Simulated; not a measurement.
# Ir/LiH/Pd, plane by plane

A film of LiH between Ir and Pd, with empty space beyond the electrodes. The picture shows the structure after relaxing the atoms with PBE.

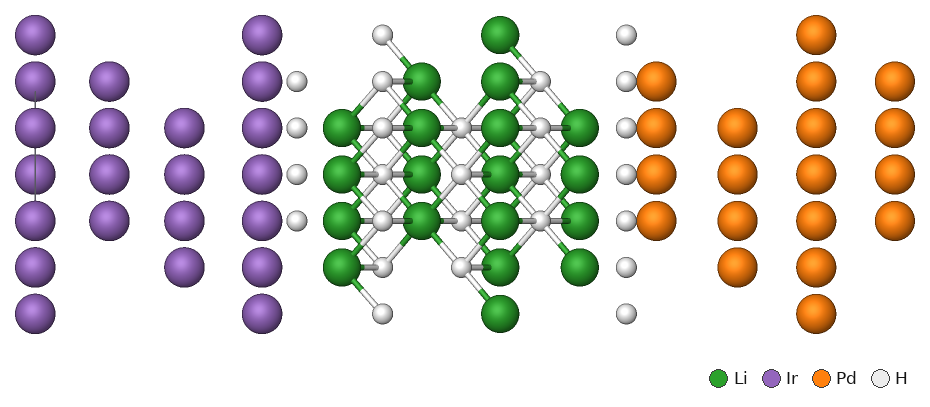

LiH has the rock-salt structure here. Left to right the picture shows four planes of Ir, nine planes that each hold Li or H, and four planes of Pd. From its first to its last plane the LiH film measures 9.70 Å. Next to it the electrodes' nearest planes stand 1.02 Å away on the left and 0.89 Å on the right. To share one net in the plane, the materials are stretched (+) or compressed (−) along the interface: LiH by −3.5 % and Pd by −1.8 %.

| plane | atoms | distance to the next (Å) |
| --- | --- | --- |
| 1 | 1 Ir | 2.18 |
| 2 | 1 Ir | 2.21 |
| 3 | 1 Ir | 2.29 |
| 4 | 1 Ir | 1.02 |
| 5 | 1 H | 1.33 |
| 6 | 1 Li | 1.20 |
| 7 | 1 H | 1.15 |
| 8 | 1 Li | 1.17 |
| 9 | 1 H | 1.14 |
| 10 | 1 Li | 1.18 |
| 11 | 1 H | 1.16 |
| 12 | 1 Li | 1.37 |
| 13 | 1 H | 0.89 |
| 14 | 1 Pd | 2.39 |
| 15 | 1 Pd | 2.32 |
| 16 | 1 Pd | 2.32 |
| 17 | 1 Pd |  |

The run (relaxation of atoms, PBE, Li4H5Ir4Pd4, 17 atoms, k-mesh 12×12×1, cutoff 420 eV) took 41 s on 4 threads of Arm Neoverse V1, shared host.
